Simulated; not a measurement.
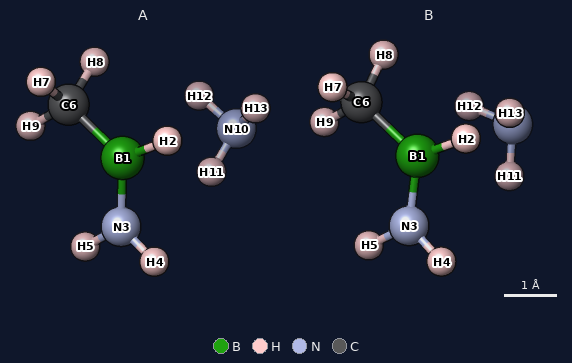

Two geometries of CH$_{9}$BN$_{2}$, drawn at one scale. One is the start of a relaxation, the other its converged end. Style: ball-and-stick. Shown at a tilt.

Level of theory: RKS PBE0/def2-SVP. Settings: no spin polarisation; force threshold 0.03 eV/Å; at most 50 steps.

> Which one is relaxed?

Structure A is the relaxed one. The run was meant to prepare an end point of a later path (reaction) calculation, from a guessed geometry; whether the relaxed structure still is that end point isn't judged here. Over 10 accepted moves (13 points after the start) the energy falls by 12.8 kJ/mol. The largest force component goes from 0.82 to 0.024 eV/Å. The line search rejected the trial steps at points 2, 9, 11 of the run, counted from 0. The atom that moves furthest after the best rigid fit is H13 (0.75 Å). Largest moves by element: H 0.75 Å, N 0.32 Å, B 0.25 Å, C 0.17 Å. Some distances before and after: N10–H13 1.036 → 1.019 Å, B1–H2 1.201 → 1.215 Å. Bond angles that change, for instance: B1–C6–H8 112.9° → 110.3°.

Cost: a run of the PBE0/def2-SVP relaxation behind this (13 atoms in its input) needed 70 s on 2 threads of Intel Xeon Platinum 8259CL (Skylake/Cascade Lake), with a peak memory of 0.22 GiB. The host was shared, and the program was a development build.
